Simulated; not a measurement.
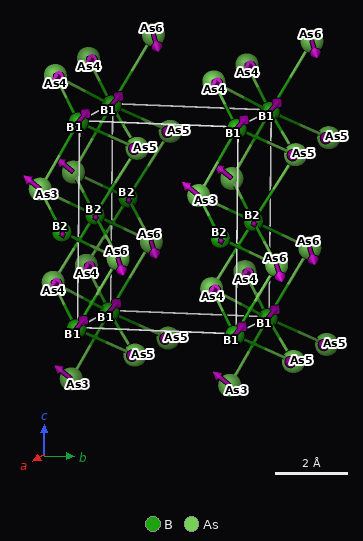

A relaxation of crystalline BAs2 (a generated structure, set up in P1) (coarse preliminary run). The starting structure is drawn; purple arrows show the displacements (the part carried along by the change of the cell is left out), magnified 10 times.

A ball-and-stick model of the cell of the calculation, seen slightly off an axis.

The calculation used DFT PBE, scalar-relativistic, plane waves, PAW.

Input
```yaml
crystal:
  lattice:
    - [-3.328498691, 0.061507492, 0.0411690199]
    - [0.05804769, 0.0007396688, -4.5878147701]
    - [0.1065341012, -5.8270080049, 0.0009086225]
  atoms:
    - { symbol: B, position: [0.0190079406, -0.0033393636, 0.9942911107] }
    - { symbol: B, position: [0.5008237422, 0.9988161132, 0.5033979456] }
    - { symbol: As, position: [-0.0188693509, 0.7521822493, 0.6595662273] }
    - { symbol: As, position: [0.5067676921, 0.7415050678, 0.1696831956] }
    - { symbol: As, position: [0.4978201481, 0.2598801141, 0.8329187913] }
    - { symbol: As, position: [0.9944498279, 0.2509558193, 0.3401427295] }
basis:
  ecutwfc: 420
kpoints:
  mp_grid: { grid: [6, 6, 4] }
hamiltonian:
  xc: pbe
scf:
  occupations: { method: gaussian, width: 0.2 }
  lower_state_search: "off"
output:
  forces: true
  stress: true
  eigenvalues: true
relax:
  adjacent_minimum: "off"
  f_tol: 0.025
  max_steps: 60
  cell: { stress_tol: 0.25 }
```

Command:
```bash
dft run input.yaml --threads 1 --pin off --max-ram 2560MiB --backend cpu --events-out ev --progress --plain --runs-dir out
```

What happened in the run?

After 6 accepted moves (8 points after the start) the energy has fallen by 20.2 meV per atom. Largest force component: 0.8 eV/Å at the start, 0.01 eV/Å at the end. The pressure goes from 2.55 to 0.12 GPa. The line search rejected the trial step at point 6 of the run. At 1 point the geometry stayed and the basis and grid were re-selected for the new cell (energy shift of 0.1 meV per atom at most each time). The largest move relative to the cell is that of As6, 0.085 Å along [3 1 −1]. By element the largest moves are As 0.085 Å, B 0.073 Å. The volume changes by +1.1 %, with a 3.329 → 3.350 Å (+0.6 %), b 4.588 → 4.671 Å (+1.8 %), c 5.828 → 5.751 Å (−1.3 %), α 90.0° → 89.5°, β 92.1° → 91.0°, γ 91.4° → 91.3°. Among the contacts that change: B2–As3 2.156 → 2.245 Å, B1–As5 2.213 → 2.301 Å, B2–As6 2.228 → 2.300 Å, B1–As5 (another image) 2.311 → 2.246 Å. Among the angles between lasting bonds that change: As4–B1–As6 79.2° → 85.7°, B1–As6–B2 99.7° → 94.4°, As3–B1–As6 174.8° → 179.9°. Within 0.06 Å the space group is P1 at the start and C2/m at the end; at a tighter tolerance small leftover displacements or strains of the cell lower it. The run took 6.6 min on 1 thread of Intel(R) Xeon(R) Processor @ 2.50GHz (Skylake/Cascade Lake), on a shared host, peak memory 0.49 GiB.
